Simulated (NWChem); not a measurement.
## Run report: GeH$_{2}$Cl, geometry relaxation (part 1 of 4)

System: GeH$_{2}$Cl, multiplicity 2, SMILES [Cl][GeH2].
Method: PBE0/def2-SVP, UKS (NWChem 7.3.0).

The geometry comes from this level: PBE0-D4/def2-TZVP.

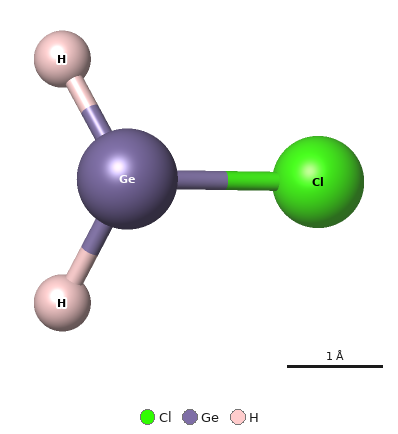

**Figure 1.** The input geometry (ball-and-stick view, seen on its broad side). Sticks mark near contacts. Bond lengths as drawn: Cl–Ge 2.16 Å and Ge–H 1.55 Å.

### Key numbers

```tsv
quantity	value
outcome	converged
total energy	−2537.574536 hartree
largest force	0.000 eV/Å
⟨S²⟩	0.752
hardware	1 thread of Intel Xeon @ 2.50GHz (Skylake/Cascade Lake), 16 GiB of memory available, shared host
wall time	36 s
peak memory	0.11 GiB
```

### Input
```
start mymol
memory stack 880 mb heap 220 mb global 1100 mb
geometry units angstroms
 Cl      -1.562900       0.305200       0.993500
 Ge       0.106700      -0.451100      -0.141600
 H        0.072700       0.259600      -1.514200
 H        1.383400      -0.113700       0.662300
end
basis spherical bse
 Cl library def2-SVP
 Ge library def2-SVP
 H library def2-SVP
end
dft
 xc pbe0
 mult 2
 grid fine
 convergence energy 1e-08
 iterations 100
 mulliken
 print low
end
driver
 tight
 maxiter 40
end
task dft optimize
```

Launched with:
```bash
nwchem mymol.nw > mymol.out
```

### Log
```
Northwest Computational Chemistry Package (NWChem) 7.3.0
             --------------------------------------------------------

           Job information
           ---------------

    nwchem branch   = 7.3.0
    use scalapack   = T
    input           = mymol.nw
    prefix          = mymol.
    data base       = ./mymol.db
    status          = startup
    nproc           =        1

           Memory information
           ------------------

    heap     =     28835840 doubles =      220.0 Mbytes
    stack    =    115343357 doubles =      880.0 Mbytes
    global   =    144179200 doubles =     1100.0 Mbytes (distinct from heap & stack)
    total    =    288358397 doubles =     2200.0 Mbytes
    verify   = yes
    hardfail = no

           Directory information
           ---------------------

  0 permanent = .
  0 scratch   = .

                                NWChem Input Module
                                -------------------

 Scaling coordinates for geometry "geometry" by  1.889725989
 (inverse scale =  0.529177249)

 CS  symmetry detected

          ------
          auto-z
          ------
  Looking for out-of-plane bends
  no constraints, skipping    0.0000000000000000
  no constraints, skipping    0.0000000000000000

                             Geometry "geometry" -> ""
                             -------------------------

 Output coordinates in angstroms (scale by  1.889725989 to convert to a.u.)

  No.       Tag          Charge          X              Y              Z
 ---- ---------------- ---------- -------------- -------------- --------------
    1 Cl                  17.0000    -0.00727776    -1.45508224     0.00000000
    2 Ge                  32.0000    -0.03926028     0.70060396     0.00000000
    3 H                    1.0000     0.69002547     1.15853565    -1.28398205
    4 H                    1.0000     0.69002547     1.15853565     1.28398205

      Atomic Mass
      -----------

      Cl                34.968850
      Ge                73.921900
      H                  1.007825

 Effective nuclear repulsion energy (a.u.)     161.6472879982

            Nuclear Dipole moment (a.u.)
            ----------------------------
        X                 Y               Z
 ---------------- ---------------- ----------------
     0.0000000000     0.0000000000     0.0000000000

      Symmetry information
      --------------------

 Group name             Cs
 Group number              2
 Group order               2
 No. of unique centers     3

      Symmetry unique atoms

     1    2    3

                                Z-matrix (autoz)
                                --------

 Units are Angstrom for bonds and degrees for angles

      Type          Name      I     J     K     L     M      Value
      ----------- --------  ----- ----- ----- ----- ----- ----------
    1 Stretch                  1     2                       2.15592
    2 Stretch                  2     3                       1.54602
    3 Stretch                  2     4                       1.54602
    4 Bend                     1     2     3               106.80830
    5 Bend                     1     2     4               106.80830
    6 Bend                     3     2     4               112.30224
    7 Torsion                  1     2     3     4        -116.76960
    8 Torsion                  1     2     4     3         116.76960
    9 Torsion                  3     2     1     4         120.35597
   10 Torsion                  1     4     2     3        -116.76960
   11 Torsion                  3     1     2     4        -120.35597
   12 Torsion                  1     3     2     4         116.76960

            XYZ format geometry
            -------------------
     4
 geometry
 Cl                   -0.00727776    -1.45508224     0.00000000
 Ge                   -0.03926028     0.70060396     0.00000000
 H                     0.69002547     1.15853565    -1.28398205
 H                     0.69002547     1.15853565     1.28398205

 ==============================================================================
                                internuclear distances
 ------------------------------------------------------------------------------
       center one      |      center two      | atomic units |  angstroms
 ------------------------------------------------------------------------------
    2 Ge               |   1 Cl               |     4.07410  |     2.15592
    3 H                |   2 Ge               |     2.92155  |     1.54602
    4 H                |   2 Ge               |     2.92155  |     1.54602
 ------------------------------------------------------------------------------
                         number of included internuclear distances:          3
 ==============================================================================

 ==============================================================================
                                 internuclear angles
 ------------------------------------------------------------------------------
        center 1       |       center 2       |       center 3       |  degrees
 ------------------------------------------------------------------------------
    1 Cl               |   2 Ge               |   3 H                |   106.81
    1 Cl               |   2 Ge               |   4 H                |   106.81
    3 H                |   2 Ge               |   4 H                |   112.30
 ------------------------------------------------------------------------------
                            number of included internuclear angles:          3
 ==============================================================================

                      Basis "ao basis" -> "" (spherical)
                      -----
  [basis functions not shown]

 Summary of "ao basis" -> "" (spherical)
 ------------------------------------------------------------------------------
       Tag                 Description            Shells   Functions and Types
 ---------------- ------------------------------  ------  ---------------------
 Cl                         def2-SVP                 8       18   4s3p1d
 Ge                         def2-SVP                12       32   5s4p3d
 H                          def2-SVP                 3        5   2s1p

                           NWChem Geometry Optimization
                           ----------------------------

  no constraints, skipping    0.0000000000000000
 maximum gradient threshold         (gmax) =   0.000015
 rms gradient threshold             (grms) =   0.000010
 maximum cartesian step threshold   (xmax) =   0.000060
 rms cartesian step threshold       (xrms) =   0.000040
 fixed trust radius                (trust) =   0.300000
 maximum step size to saddle      (sadstp) =   0.100000
 energy precision                  (eprec) =   5.0D-06
 maximum number of steps          (nptopt) =   40
 initial hessian option           (inhess) =    0
 line search option               (linopt) =    1
 hessian update option            (modupd) =    1
 saddle point option              (modsad) =    0
 initial eigen-mode to follow     (moddir) =    0
 initial variable to follow       (vardir) =    0
 follow first negative mode     (firstneg) =    T
 apply conjugacy                    (opcg) =    F
 source of zmatrix                         =   autoz

          -------------------
          Energy Minimization
          -------------------

 Names of Z-matrix variables
    1              2              3              4              5
    6              7              8              9             10
   11             12

 Variables with the same non-blank name are constrained to be equal

 Using diagonal initial Hessian
 Scaling for Hessian diagonals: bonds = 1.00  angles = 0.25  torsions = 0.10

          --------
          Step   0
          --------

                         Geometry "geometry" -> "geometry"
                         ---------------------------------

 Output coordinates in angstroms (scale by  1.889725989 to convert to a.u.)

  No.       Tag          Charge          X              Y              Z
 ---- ---------------- ---------- -------------- -------------- --------------
    1 Cl                  17.0000    -0.00727776    -1.45508224     0.00000000
    2 Ge                  32.0000    -0.03926028     0.70060396     0.00000000
    3 H                    1.0000     0.69002547     1.15853565    -1.28398205
    4 H                    1.0000     0.69002547     1.15853565     1.28398205

      Atomic Mass
      -----------

      Cl                34.968850
      Ge                73.921900
      H                  1.007825

 Effective nuclear repulsion energy (a.u.)     161.6472879982

            Nuclear Dipole moment (a.u.)
            ----------------------------
        X                 Y               Z
 ---------------- ---------------- ----------------
     0.0000000000     0.0000000000     0.0000000000

      Symmetry information
      --------------------

 Group name             Cs
 Group number              2
 Group order               2
 No. of unique centers     3

      Symmetry unique atoms

     1    2    3

                                 NWChem DFT Module
                                 -----------------

  Caching 1-el integrals
   Time after variat. SCF:      0.5

     ---------------------------------------------
      Total Density - Mulliken Population Analysis
     ---------------------------------------------

    Atom       Charge   Shell Charges
 -----------   ------   -------------------------------------------------------
    1 Cl  17    17.46   2.00  1.99  1.23  0.72  5.94  2.16  3.40  0.01
    2 Ge  32    31.38   2.00  2.00  2.00  1.13  0.34  6.00  5.98  0.93  0.93  8.14  1.81  0.14
    3 H    1     1.08   0.67  0.40  0.01
    4 H    1     1.08   0.67  0.40  0.01

     --------------------------------------------
      Spin Density - Mulliken Population Analysis
     --------------------------------------------

    Atom       Charge   Shell Charges
 -----------   ------   -------------------------------------------------------
    1 Cl  17     0.07   0.00  0.00  0.00 -0.00  0.00  0.03  0.03  0.00
    2 Ge  32     0.78   0.00  0.00  0.00  0.10  0.08  0.00  0.00  0.22  0.37  0.00 -0.00  0.00
    3 H    1     0.08   0.04  0.03  0.00
    4 H    1     0.08   0.04  0.03  0.00
   Time prior to 1st pass:      0.5

           Memory utilization after 1st SCF pass:
           Heap Space remaining (MW):        0.00                  34
          Stack Space remaining (MW):      115.34           115342700

   convergence    iter        energy       DeltaE   RMS-Dens  Diis-err    time
 ---------------- ----- ----------------- --------- --------- ---------  ------
 d= 0,ls=0.0,diis     1  -2537.5387334094 -2.70D+03  8.33D-03  6.07D-02     1.5
                                                     7.11D-03  5.40D-02
 d= 0,ls=0.0,diis     2  -2537.5462867103 -7.55D-03  4.00D-03  3.98D-02     2.5
                                                     4.32D-03  3.96D-02
 d= 0,ls=0.0,diis     3  -2537.5721889818 -2.59D-02  9.27D-04  4.99D-03     3.4
                                                     8.61D-04  5.05D-03
 d= 0,ls=0.0,diis     4  -2537.5744019275 -2.21D-03  1.62D-04  2.50D-04     4.3
                                                     1.16D-04  2.11D-04
 d= 0,ls=0.0,diis     5  -2537.5744759647 -7.40D-05  8.02D-05  1.06D-05     5.3
                                                     4.46D-05  1.14D-05
  Resetting Diis
 d= 0,ls=0.0,diis     6  -2537.5744808371 -4.87D-06  2.23D-05  1.02D-06     6.2
                                                     2.72D-05  8.72D-07
 d= 0,ls=0.0,diis     7  -2537.5744816192 -7.82D-07  8.07D-06  8.20D-08     7.1
                                                     8.41D-06  8.95D-08
 d= 0,ls=0.0,diis     8  -2537.5744817015 -8.23D-08  3.69D-06  4.53D-08     8.0
                                                     3.37D-06  3.74D-08
 d= 0,ls=0.0,diis     9  -2537.5744817299 -2.84D-08  2.18D-06  1.97D-09     8.9
                                                     2.48D-06  3.05D-09
 d= 0,ls=0.0,diis    10  -2537.5744817351 -5.22D-09  8.98D-07  9.94D-10     9.9
                                                     6.53D-07  6.57D-10

         Total DFT energy =    -2537.574481735122
      One electron energy =    -3852.883116072431
           Coulomb energy =     1261.294199219334
    Exchange-Corr. energy =     -107.632852880225
 Nuclear repulsion energy =      161.647287998201

 Numeric. integr. density =       50.999999284086

     Total iterative time =      9.3s

                  Occupations of the irreducible representations
                  ----------------------------------------------

                     irrep           alpha         beta
                     --------     --------     --------
                     a'               19.0         18.0
                     a"                7.0          7.0

     ---------------------------------------------
      Total Density - Mulliken Population Analysis
     ---------------------------------------------

    Atom       Charge   Shell Charges
 -----------   ------   -------------------------------------------------------
    1 Cl  17    17.25   2.00  1.99  1.26  0.71  5.93  2.13  3.22  0.02
    2 Ge  32    31.67   2.00  2.00  1.99  1.25  0.20  6.00  5.98  1.26  0.86  8.10  1.81  0.23
    3 H    1     1.04   0.70  0.33  0.01
    4 H    1     1.04   0.70  0.33  0.01

     --------------------------------------------
      Spin Density - Mulliken Population Analysis
     --------------------------------------------

    Atom       Charge   Shell Charges
 -----------   ------   -------------------------------------------------------
    1 Cl  17     0.09   0.00  0.00  0.00 -0.00  0.00  0.05  0.04  0.00
    2 Ge  32     0.78   0.00  0.00  0.00  0.10  0.06  0.00  0.00  0.31  0.30 -0.01  0.01  0.00
    3 H    1     0.06   0.04  0.02  0.00
    4 H    1     0.06   0.04  0.02  0.00

     -------------------------------------------
      Total Density - Lowdin Population Analysis
     -------------------------------------------

    Atom       Charge   Shell Charges
 -----------   ------   -------------------------------------------------------
    1 Cl  17    17.02   2.00  1.96  1.05  0.79  5.82  2.25  3.14  0.02
    2 Ge  32    31.88   2.00  2.00  1.94  0.88  0.43  5.99  5.82  1.34  1.18  7.80  2.04  0.46
    3 H    1     1.05   0.60  0.42  0.03
    4 H    1     1.05   0.60  0.42  0.03

     ------------------------------------------
      Spin Density - Lowdin Population Analysis
     ------------------------------------------

    Atom       Charge   Shell Charges
 -----------   ------   -------------------------------------------------------
    1 Cl  17     0.09   0.00  0.00  0.00 -0.00  0.00  0.05  0.04  0.00
    2 Ge  32     0.81   0.00  0.00  0.01  0.09  0.05  0.00  0.02  0.30  0.33 -0.01  0.01  0.01
    3 H    1     0.05   0.04  0.01  0.00
    4 H    1     0.05   0.04  0.01  0.00

     --------------------------
     Expectation value of S2:
     --------------------------
      <S2> =      0.7516 (Exact =     0.7500)

                         DFT ENERGY GRADIENTS

    atom               coordinates                        gradient
                 x          y          z           x          y          z
   1 Cl     -0.013753  -2.749707   0.000000    0.000124   0.003890   0.000000
   2 Ge     -0.074191   1.323950   0.000000    0.000971  -0.002669   0.000000
   3 H       1.303959   2.189315  -2.426374   -0.000547  -0.000611   0.000492
   4 H       1.303959   2.189315   2.426374   -0.000547  -0.000611  -0.000492

  no constraints, skipping    0.0000000000000000

@ ---- ---------------- -------- -------- -------- -------- -------- --------
@    0   -2537.57448174  0.0D+00  0.00389  0.00118  0.00000  0.00000     13.0

                                Z-matrix (autoz)
                                --------

 Units are Angstrom for bonds and degrees for angles
```
